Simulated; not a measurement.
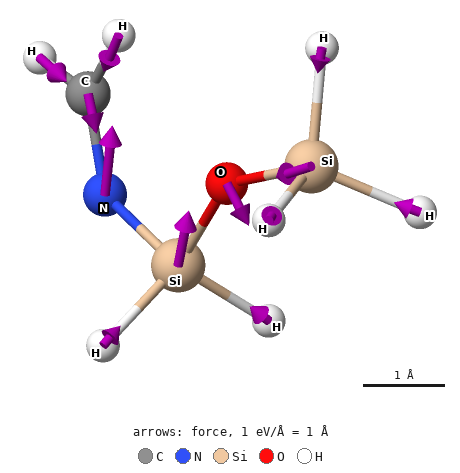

Starting geometry of CH7NOSi2 with the computed forces as purple arrows. The picture is a ball-and-stick view, seen from a free direction.

The start comes from PBE-D4/def2-SVP.

Theory: RKS PBE0-D4/def2-TZVP. Settings: force threshold 0.005 eV/Å; at most 150 steps.

**Is this structure relaxed? If not, where do the atoms go?**

It isn't relaxed: the largest force vector, on the N atom, is 0.93 eV/Å. The final displacements have little in common with the starting forces (cosine between the two patterns 0.18). The largest moves after the best rigid fit, 0.50 Å, are those of O and H atoms. Largest moves by element: O 0.50 Å, H 0.50 Å, C 0.26 Å, N 0.18 Å, Si 0.17 Å. Near-neighbour distances that change, for instance: O–Si 1.676 → 1.637 Å, N–Si 1.751 → 1.727 Å, H–Si 1.505 → 1.484 Å, C–H 1.120 → 1.101 Å. Among other motions, groups turn about O–Si by about 60°, O–Si by about 50°. The energy falls by 0.101 eV in 44 accepted moves (50 points after the start). Largest force component: 0.93 eV/Å at the start, 0.0042 eV/Å at the end. The line search rejected the trial steps at points 21, 27, 34, 35, 42, 48 of the run, counted from 0. The forces were under the threshold at step 6 (counted from 0), but the run went on from there. The run took 3.2 min on 4 threads of Arm Neoverse V1, on a shared host.
